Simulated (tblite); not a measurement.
## CH$_{6}$OSSi (charge +1): energy and gradient calculation

- system: CH$_{6}$OSSi, charge +1, multiplicity 2
- method: GFN2-xTB, U-SCC (tblite 0.8.0)

The geometry is that of the parent species in another charge or spin state. The geometry comes from this level: GFN2-xTB.

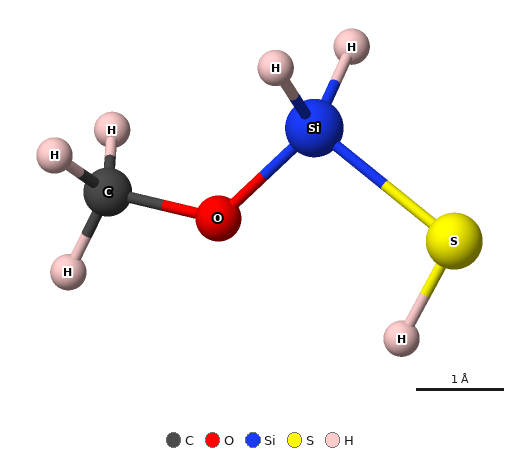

Figure 1. The structure (ball-and-stick view, seen at a tilt). Bond lengths as drawn: C–H 1.09 Å, C–O 1.40 Å, H–S 1.32 Å, H–Si 1.46 Å, O–Si 1.62 Å and S–Si 2.13 Å.

Input (job.py):
```python
"""GFN2-xTB energy and gradient with ASE"""
import json
import numpy as np
from ase.io import read
from tblite.ase import TBLite
from ase.units import Hartree
from ase.units import Debye

atoms = read("input.xyz")
start = atoms.get_positions()

atoms.calc = TBLite(
    method="GFN2-xTB",
    charge=1,
    multiplicity=2,
    accuracy=0.1,
    spin_polarization=1.0,
)
print(f"Potential energy: {atoms.get_potential_energy() / Hartree:.6f} Eh")
print(f"Dipole: {np.linalg.norm(atoms.get_dipole_moment()) / Debye:.4f} D")
print("Charges:", np.round(atoms.get_charges(), 4))
print("Forces (eV/angstrom):")
for a, F in zip(atoms, atoms.get_forces()):
    print(f"{a.symbol:<2} {F[0]:11.6f} {F[1]:11.6f} {F[2]:11.6f}")
json.dump(dict(energy=atoms.get_potential_energy(), forces=atoms.get_forces().tolist(), dipole=atoms.get_dipole_moment().tolist(), charges=atoms.get_charges().tolist(),
               symbols=atoms.get_chemical_symbols(), start=start.tolist(), final=atoms.positions.tolist()), open("results.json", "w"))
```

File input.xyz:
```
10

C      0.290100     1.540100    -0.341120
O     -0.234140     0.387100     0.244640
Si     0.133070    -1.145410    -0.124990
S     -1.113020    -2.224590     1.227540
H     -0.220320     2.398840     0.094520
H      1.361470     1.617920    -0.145630
H      0.131860     1.533640    -1.421140
H      1.531330    -1.459630     0.145340
H     -0.232910    -1.482290    -1.495590
H     -1.647440    -1.165690     1.816440
```

Run as:
```bash
python job.py
```

Output:
```
------------------------------------------------------------
  cycle        total energy    energy error   density error
------------------------------------------------------------
      1     -13.62939627969  -1.3740453E+01   2.8172610E-01
      2     -13.80063094766  -1.7123467E-01   1.4285526E-01
      3     -13.73905519772   6.1575750E-02   1.5330384E-01
      4     -13.80999770266  -7.0942505E-02   8.9710036E-02
      5     -13.81196356912  -1.9658665E-03   3.9145150E-02
      6     -13.81007585511   1.8877140E-03   2.8223937E-02
      7     -13.81604784988  -5.9719948E-03   1.1808831E-02
      8     -13.81600396396   4.3885912E-05   9.0039826E-03
      9     -13.81642120185  -4.1723788E-04   4.7699001E-03
     10     -13.81646131261  -4.0110761E-05   1.6817655E-03
     11     -13.81647040164  -9.0890336E-06   5.9197633E-04
     12     -13.81646950015   9.0149605E-07   6.8409787E-04
     13     -13.81647113554  -1.6353950E-06   3.5495735E-04
     14     -13.81647143384  -2.9829853E-07   1.3484854E-04
     15     -13.81647147935  -4.5514085E-08   2.8260832E-05
     16     -13.81647148179  -2.4374973E-09   6.9638635E-06
     17     -13.81647148197  -1.8066615E-10   2.4036442E-06
     18     -13.81647148197  -8.5265128E-14   2.3025790E-06
     19     -13.81647148199  -1.4871659E-11   3.9837615E-07
------------------------------------------------------------

 total:                                   0.015 sec
Potential energy: -13.816471 Eh
Dipole: 4.2016 D
Charges: [ 0.0048 -0.2754  0.5512  0.0959  0.1094  0.0845  0.079   0.0651  0.0633
  0.2221]
Forces (eV/angstrom):
C     0.126698    0.697766   -0.182913
O     0.073484   -1.182503   -0.040218
Si    0.500995    1.374263   -0.580754
S    -0.400360   -0.767033    0.442510
H     0.007694    0.008258    0.008178
H    -0.047786    0.039167   -0.018133
H     0.027902    0.040480    0.048848
H     0.030183   -0.221336    0.141527
H    -0.134356   -0.227185   -0.018464
H    -0.184454    0.238123    0.199420
```

Key numbers:

- outcome: converged
- total energy: −13.816471 hartree
- largest force: 1.574 eV/Å
- hardware: 1 thread of Intel Xeon @ 2.50GHz (Skylake/Cascade Lake), 189 GiB of memory available, shared host
- wall time: 1 s
- peak memory: 0.087 GiB
